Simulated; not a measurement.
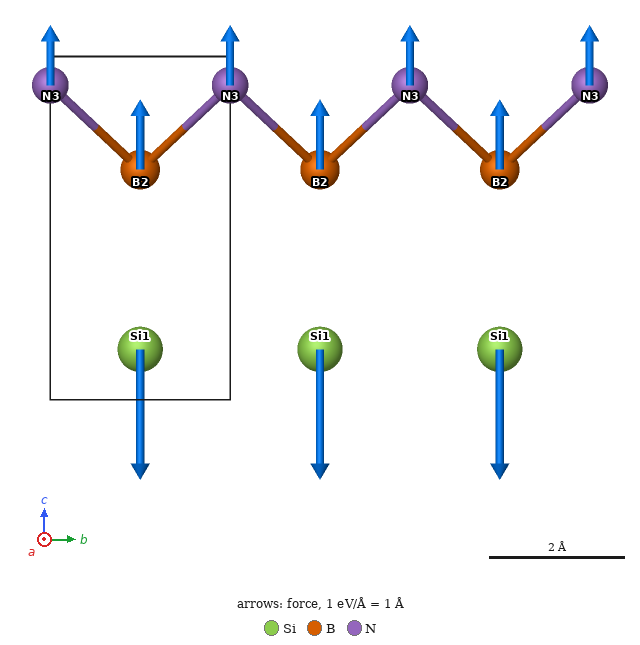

Starting geometry of a crystal of SiBN (a generated structure, set up in P4mm) (coarse preliminary run) with the computed forces as blue arrows. A ball-and-stick model of the cell of the calculation, repeated 1 × 3 × 1 with one cell outlined, seen along the a axis.

The calculation used DFT PBE, scalar-relativistic, plane waves, PAW. (plane-wave cutoff 420 eV; k-point mesh 6 × 6 × 4; occupations gaussian; smearing width 0.1 eV; no spin polarisation; cell and atoms relaxed; force threshold 0.04 eV/Å; at most 70 steps)

Is this structure relaxed? If not, where do the atoms go?

It isn't relaxed: the largest force vector, on Si1, is 1.95 eV/Å. The final displacements follow the starting forces only in part (cosine between the two patterns 0.39). The largest move relative to the cell is that of N3, 0.67 Å along +c. By element the largest moves are N 0.67 Å, B 0.38 Å, Si 0.29 Å. The volume changes by −19.7 %, with a = b 2.680 → 2.670 Å (−0.4 %), c 5.120 → 4.141 Å (−19.1 %). Near-neighbour distances that change, for instance: Si1–B2 2.679 → 2.071 Å, B2–N3 2.275 → 2.802 Å, Si1–B2 (another image) 2.442 → 2.071 Å, Si1–N3 2.234 → 1.888 Å. New near contacts form: Si1–B2 (2.68 → 2.07 Å). Bond angles that change, for instance: N3–Si1–N3 116.0° → 180.0°, Si1–N3–Si1 116.0° → 180.0°, B2–Si1–N3 58.0° → 90.0°. The space group (tolerance 0.01 Å) goes from P4mm (No. 99) to P4/mmm (No. 123). After 10 accepted moves (11 points after the start) the energy has fallen by 3.161 eV per cell of the calculation. The largest force component goes from 1.9 to 0.00092 eV/Å. Pressure: −16.40 GPa at the start and −0.28 GPa at the end. At 1 point the geometry stayed and the basis and grid were re-selected for the new cell (energy shift of 4.2 meV per cell of the calculation at most each time). The run took 19 s on 1 thread of Arm Neoverse V2, with other jobs on the host, peak memory 0.29 GiB.

Limits of the set-up: the k-point mesh may be coarse for a cell with partly filled bands.
